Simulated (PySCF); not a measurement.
C₄H₁₂Hf₂O₂ (Hf2(O)2(CH3)4)

The calculation's input:

```
mol = gto.M(atom='''
Hf     0.00000    -0.00000     1.48406
Hf    -0.00000     0.00000    -1.48346
O      1.29401     0.00665     0.00096
O     -1.29401    -0.00665     0.00096
C     -0.00932     1.87464     2.71161
H     -0.01167     2.80277     2.11340
H     -0.89678     1.91994     3.37209
H      0.87592     1.92615     3.37464
C      0.00932    -1.87464     2.71161
H      0.01167    -2.80277     2.11340
H      0.89678    -1.91994     3.37209
H     -0.87592    -1.92615     3.37464
C     -0.00191     1.87720    -2.70751
H     -0.24858     1.65401    -3.76387
H     -0.73432     2.62840    -2.36075
H      0.98412     2.37833    -2.71184
C      0.00191    -1.87720    -2.70751
H      0.24858    -1.65401    -3.76387
H      0.73432    -2.62840    -2.36075
H     -0.98412    -2.37833    -2.71184''',
    basis={'Hf': 'def2-SVP', 'O': 'def2-SVP', 'C': 'def2-SVP', 'H': 'def2-SVP'},
    ecp={'Hf': 'def2-SVP'},
    charge=0, spin=0)
mf = dft.RKS(mol, xc='PBE0')
mf.grids.atom_grid = (75, 302)  # f atoms: at least (60, 302), unpruned
mf = mf.density_fit()  # Hf def2-universal-JKFIT, O def2-universal-JKFIT, C def2-universal-JKFIT, H def2-universal-JKFIT
mf.conv_tol = 1e-09; mf.max_cycle = 55
mf.kernel(dm0)
```

Launched as:

```sh
OMP_NUM_THREADS=4 python run.py
```

Core potentials replace the inner electrons of Hf.

Computed with RKS PBE0, Hf def2-SVP with ECP60, O def2-SVP, C def2-SVP, H def2-SVP; non-relativistic Hamiltonian with scalar-relativistic core potentials where named; density fitting (PySCF).

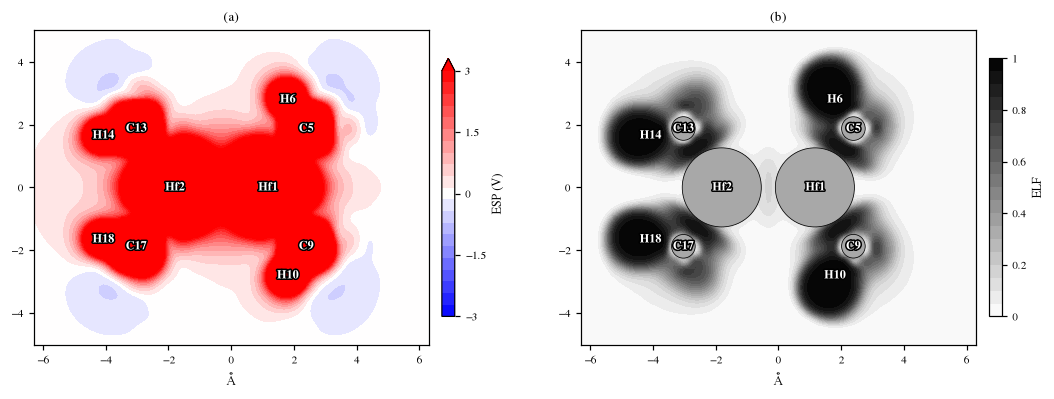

Figure 1. (a) molecular electrostatic potential; (b) ELF on the plane of atoms Hf2, Hf1 and C9. Grey discs cover the atomic cores in the ELF map.

Question: What do the fields say about this system?

Answer: The section cuts through Hf, C and H sites. C–Hf (2.24 Å): the ELF peaks at about 0.95 in the valence shell of C, 0.7 Å from its nucleus, and is about 0.45 at the midpoint. Hf–Hf (2.97 Å): the ELF is about 0.15 at the midpoint. C–H (1.10 Å): the ELF climbs to about 1 towards the hydrogen, as it does in any bond to H: a covalent bond by its length. In this plane, outside the dense part of the molecule, the potential is most negative (−0.5 V) near C13 and C17.

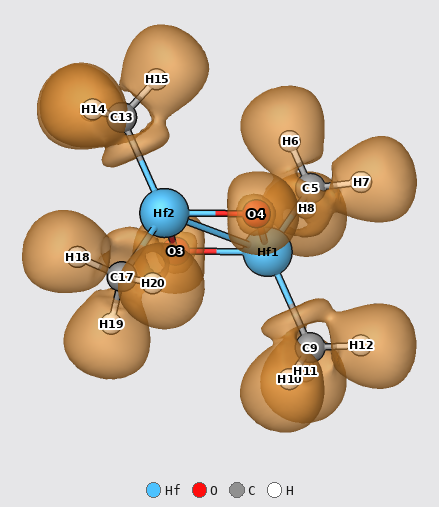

Figure 2. Isosurface of the electron localisation function at 0.75 (orange), seen at an oblique angle. Only the valence region is drawn (cores and ρ < 0.01 e/Å³ removed).

Question: Identify the bonds, lone pairs and shells in this picture.

Answer: The surface consists of two regions wrapped around O (the valence shell of each) and four joined regions spread over several atoms (C, H), in which their bonds and any lone pairs are merged. Profiles from the grid: Hf–O (1.97 Å): the ELF peaks at about 0.85 in the valence shell of O, 0.6 Å from its nucleus, and drops to about 0.25 between the two atoms.

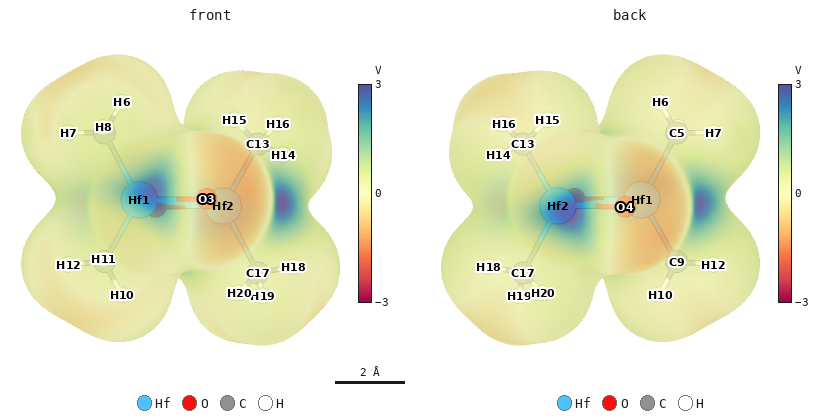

Figure 3. The molecular electrostatic potential painted on the density surface at 0.001 e/bohr³, seen from the front and from behind; red is negative and blue positive.

Question: Describe the electrostatic potential map.

Answer: The most negative region (about −1.1 V) lies over O3 and O4, the most positive (about +2.9 V) over Hf1 and Hf2.

Question: How polar is the molecule by this calculation?

Answer: Its dipole moment is zero.

Timing: the PySCF run behind this (20 atoms in its input) needed 18 s (wall time) on 4 threads of Arm Neoverse V1. The host was shared, so the time is rough.
